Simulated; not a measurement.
**BN: density, localisation and related maps**

Input file:

```
crystal:
  lattice:
    - [2.504, 0.0, 0.0]
    - [-1.252, 2.1685276111, 0.0]
    - [0.0, 0.0, 6.661]
  atoms:
    - { symbol: B, position: [0.3333333333, 0.6666666667, 0.25] }
    - { symbol: "N", position: [0.6666666667, 0.3333333333, 0.25] }
    - { symbol: "N", position: [0.3333333333, 0.6666666667, 0.75] }
    - { symbol: B, position: [0.6666666667, 0.3333333333, 0.75] }
scf:
  occupations: { method: fixed }
output:
  forces: true
  stress: true
  eigenvalues: true
  write_density: true
  write_potential: true
  elf: true
  volumetric_format: npy
hamiltonian:
  xc: r2scan
  dispersion: rvv10
kpoints:
  mp_grid: { grid: [12, 12, 4] }
basis:
  ecutwfc: 560
relax:
  f_tol: 0.002
  max_steps: 60
  cell: { stress_tol: 0.005 }
```

Command:

```sh
dft run input.yaml --threads 4 --pin off --max-ram 8192MiB --backend cpu --events-out ev --progress --plain --runs-dir out
```

Below, planes, directions and counts refer to the conventional cell (a = 2.50 Å, b = 2.50 Å, c = 6.53 Å, α = 90.00°, β = 90.00°, γ = 120.00°).

The fields are those of the relaxed geometry.

Space group P6₃/mmc; a generated structure, not necessarily the stable one.

All numbers below come from DFT r2SCAN+rVV10, scalar-relativistic, plane waves, PAW.

In a PAW calculation such maps are meaningful between the atoms, not at the nuclei.

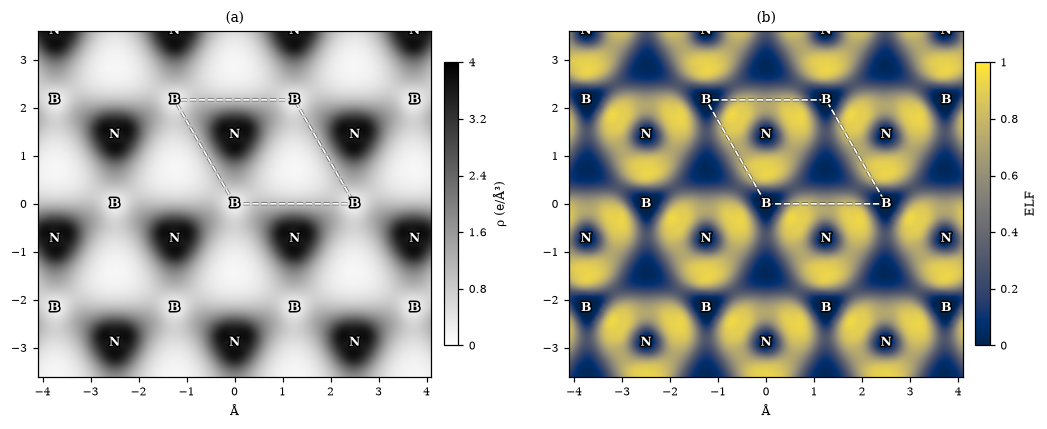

Figure 1. (a) valence charge density (pseudo); (b) electron localisation function on the (001) plane of the conventional cell.

> Read the bonding off the picture.

- The section cuts through B and N sites.
- B–N (1.44 Å): ρ is about 1.8 e/Å³ halfway; the ELF peaks at about 0.95 between the atoms: a polar covalent bond.
- Between the atoms the lowest density in this plane is 0.14 e/Å³.

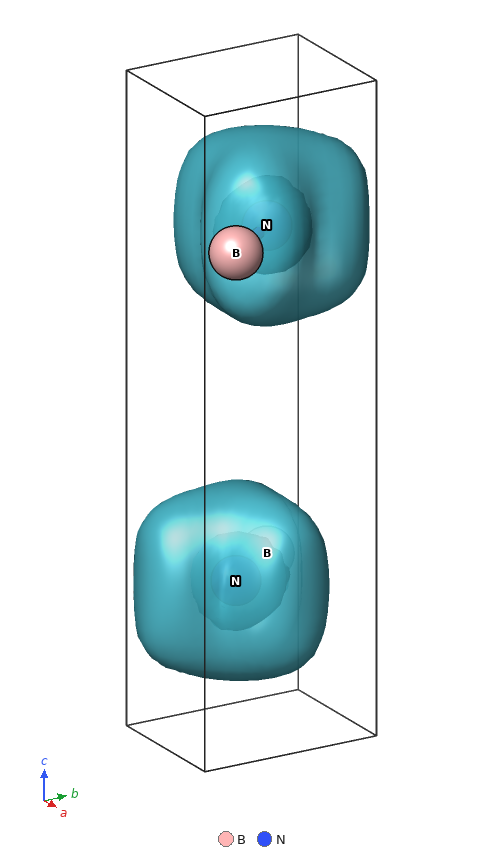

Figure 2. Isosurface of the electron localisation function at 0.7 (cyan), seen slightly off an axis. Core shells and regions of very low density are left out. Sticks mark near contacts.

> What do the ELF domains correspond to?

At this value the surface marks out two regions on N in which the atom's valence shell and bonds are merged, counted in one cell of 4 atoms. Regions shared between cells count once.

> Metal or insulator at this level of theory?

It is gapped, with a Kohn–Sham gap of 4.8 eV on the k-point mesh, an upper bound to the gap of this method.

Run time: the r2SCAN+rVV10 cell relaxation behind this (4 atoms in its input) needed 6.2 s (wall time) on 4 threads of AMD EPYC 9R45 (Zen 5), with a peak memory of 0.55 GiB. The host was shared, and the program was a development build.
